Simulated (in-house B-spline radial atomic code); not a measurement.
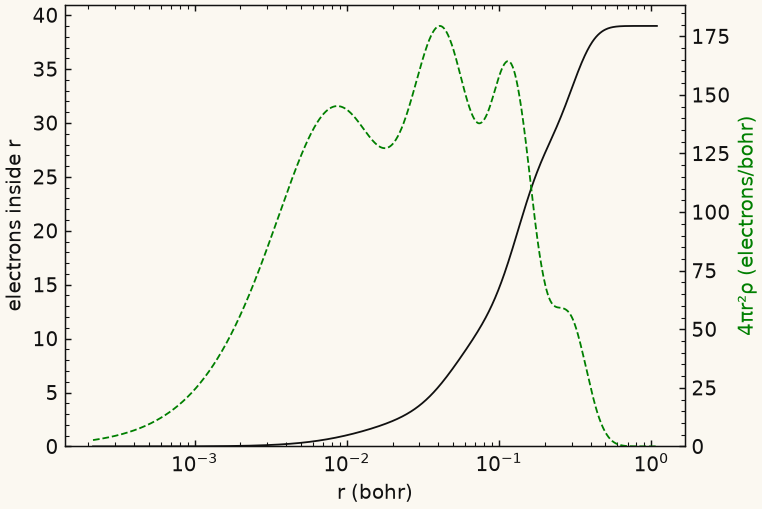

The Np⁵⁴⁺ ion in the configuration [Kr] 4d3 (4d3/2: 3). Theory: Dirac-Hartree-Fock, average of configuration, Fermi nucleus, basis-set limit (computed with an in-house B-spline radial code).

The plot shows the number of electrons inside radius r (solid) and the radial density 4πr²ρ (dashed).

What does the plot show?

Answer. The count levels off at 39 electrons. Half of them lie within 0.130 bohr, 90 % within 0.338 bohr and 99 % within 0.491 bohr. The radial density has minima at 0.018 and 0.074 bohr, where the count stands at 2.1 and 10.9; these part the shells that the density resolves.

Timing: the calculation behind this needed 0.3 s of wall time on one thread (processor not recorded).
